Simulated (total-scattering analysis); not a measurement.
# Diamond-type Si on heating

512 atoms of diamond-type Si were heated step by step at zero pressure. The method: classical molecular dynamics, Stillinger-Weber potential (Stillinger and Weber, Phys. Rev. B 31, 5262 (1985)). Each point is an average over 5.2 ps; the energy holds the mean potential energy and 3/2 kT of motion.

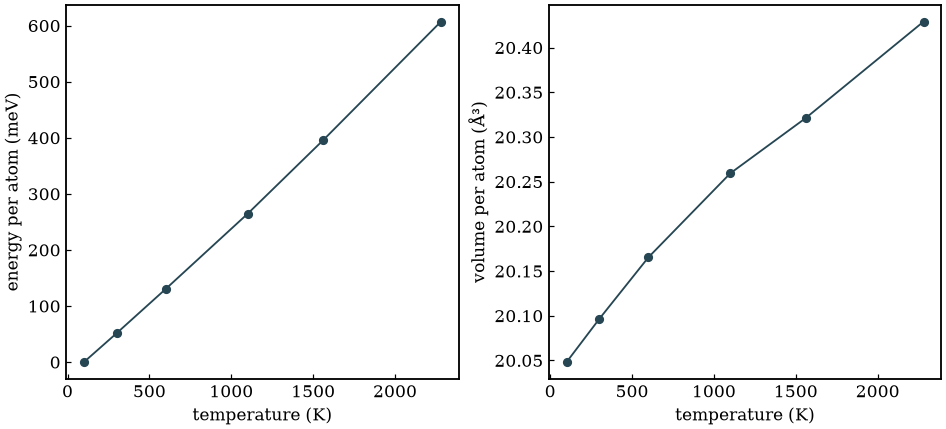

In the crystal the energy rises in a nearly straight line. Up to 600 K its slope is 3.03 k per atom (k is Boltzmann's constant). Classical mechanics gives 3 k for atoms on harmonic springs, half in motion and half in the springs: the rule of Dulong and Petit. Quantum effects, which this run leaves out, would lower it at low temperature. The volume per atom grows with it. A straight line up to 600 K means a linear expansion coefficient of 3.9 × 10⁻⁶ per K (a third of the relative slope of the volume). That is this potential's value, not a measured one. None of the runs shown melted in its few picoseconds. A small perfect crystal without a surface can be heated well beyond its melting point before it melts.

Unless a measurement is named, the values are calculated.

Cost of the run (LAMMPS, dynamics of 58003 steps in all, Si, 512 atoms): 48 s of wall time on 1 thread of Intel Xeon Platinum 8259CL at 2.50GHz (Skylake/Cascade Lake), shared host.
